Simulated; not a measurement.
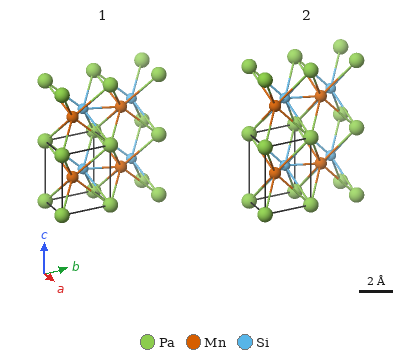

Two geometries of a crystal of PaMnSi (built on the BaPtSb type) (coarse preliminary run), drawn at one scale. One is the start of a relaxation, the other its converged end. The picture is a ball-and-stick view of the cell of the calculation, repeated 1 × 2 × 2 with one cell outlined, seen slightly off an axis.

All numbers below come from DFT LDA, scalar-relativistic, plane waves, PAW. Settings: plane-wave cutoff 420 eV; k-point mesh 6 × 6 × 4; occupations gaussian; smearing width 0.05 eV; collinear spin; cell relaxed at fixed volume; force threshold 0.04 eV/Å; at most 40 steps.

> Which of the two is the end point?

Structure 1 is the relaxed one. The atoms keep their places relative to the cell (all moves are under 0.005 Å). The drawn cell changes at constant volume: a = b 3.976 → 4.207 Å (+5.8 %), c 4.282 → 3.824 Å (−10.7 %). Among the contacts that change: Mn–Si 2.295 → 2.429 Å, Pa–Si 3.139 → 3.091 Å, Mn–Pa 3.139 → 3.091 Å. The space group stays P-6m2 (No. 187). Over 3 accepted moves (4 points after the start) the energy falls by 87.6 meV per atom. All forces vanish by symmetry, so only the cell relaxes. Pressure: −13.34 GPa at the start and −15.79 GPa at the end. At 1 point the geometry stayed and the basis and grid were re-selected for the new cell (energy shift of 0.5 meV per atom at most each time).

Cost: the LDA fixed-volume relaxation behind this (3 atoms in its input) needed 22 s (wall time) on 4 threads (processor not recorded). The program was a development build.
